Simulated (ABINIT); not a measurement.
# How the atoms of LiBeH₃ vibrate

LiBeH₃ (space group Pm3̄m, No. 221). The arrows show how the atoms move in two of the vibrations at the zone centre; half a period later all arrows turn round. Modes computed with LDA in ABINIT (a plane-wave cutoff of 1279 eV and 8 × 8 × 8 k-points), at the computed lattice constants.

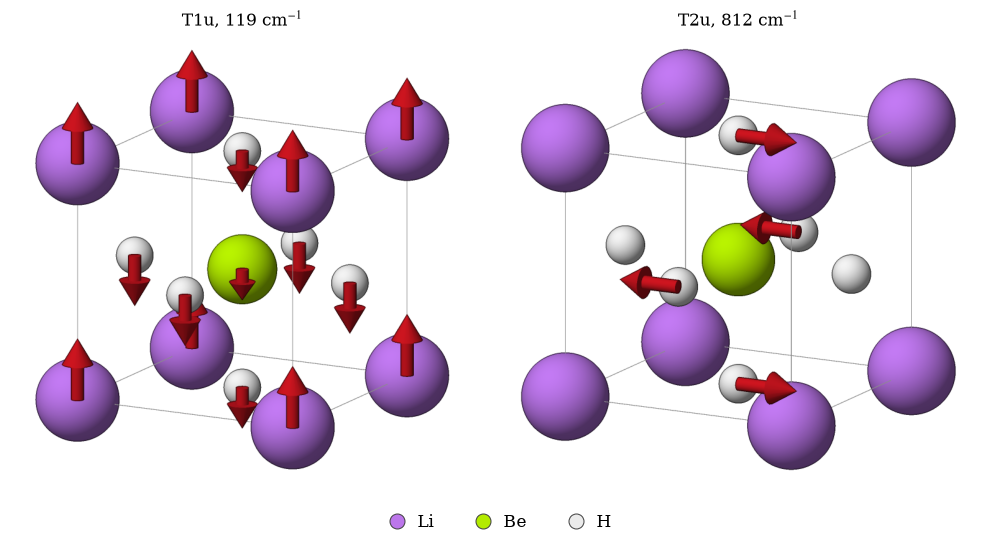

The T1u mode at 119 cm⁻¹ is threefold, so the motion can also point elsewhere; in it Li has 62 % of the kinetic energy. It absorbs infrared light. The T2u mode at 812 cm⁻¹ is threefold, so the motion can also point elsewhere; in it only H atoms move. It absorbs no infrared light. For polar vibrations these are the transverse frequencies; the longitudinal partner, which the crystal's own electric field lifts, lies higher.

This is a hypothetical crystal: its structure was drawn up for calculations, not measured.

Measured cost of this study's runs, whether or not they are used above (ABINIT, LDA, LiBeH3, 5 atoms, k-mesh 8×8×8, cutoff 47 Ha), on shared hosts:

| run | hardware | wall time |
| --- | --- | --- |
| single point | 4 MPI ranks of Arm Neoverse V1 | 4.5 s |
| zone-centre linear response | 4 MPI ranks of Arm Neoverse V1 | 2.4 min |
| zone-centre analysis | 1 thread of Arm Neoverse V1 | 0.53 s |

Each time is that of one step. Some steps read the files of earlier runs, which need not all be listed here.
